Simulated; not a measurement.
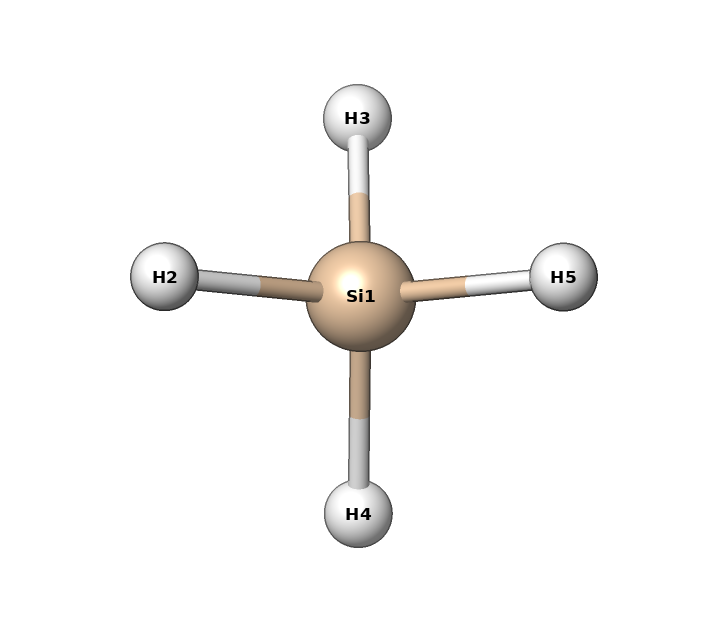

Numbered structure. The geometry was computed by an optimisation with PBE0-D4/def2-TZVP.

List the bonds and their lengths.

```csv
bond,length (Å)
Si1–H2,1.485
Si1–H3,1.485
Si1–H4,1.485
Si1–H5,1.485
```

Timing: the PBE0-D4/def2-TZVP relaxation behind this (5 atoms in its input) took 1.9 s of wall time on 4 threads of Intel Xeon at 2.5 GHz. The host was shared, so the time is rough. The program was a development build.
